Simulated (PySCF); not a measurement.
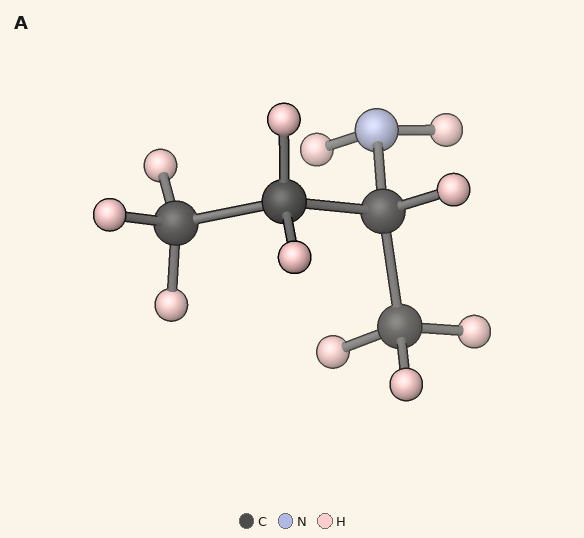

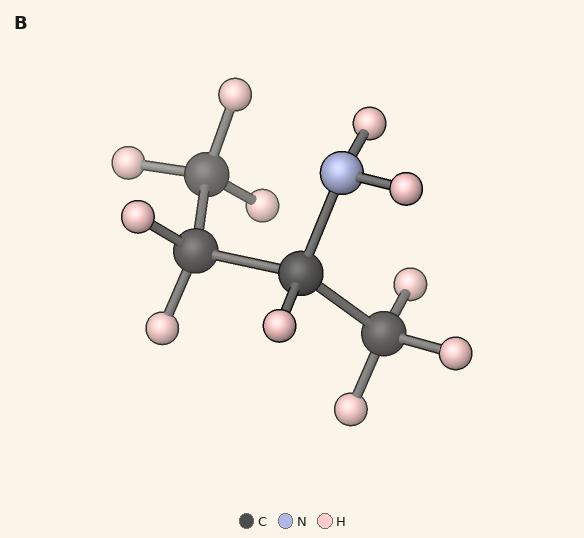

Distant atoms are faded towards the background colour. Computed geometry: PBE0-D3(BJ)/def2-TZVP optimisation. No frequency run is at hand to confirm it as a minimum.

### Can A be turned into B by a rotation alone?

Yes. They are the same structure, C4H11N (CC[C@@H](C)N), seen from two directions: a rotation takes one into the other. The geometry is chiral (C1), so its mirror image would differ.

The PBE0-D3(BJ)/def2-TZVP geometry optimisation behind this (16 atoms in its input) needed 3 min on one thread of Arm Neoverse V1, with a peak memory of 1.1 GiB. The host was shared with other jobs.
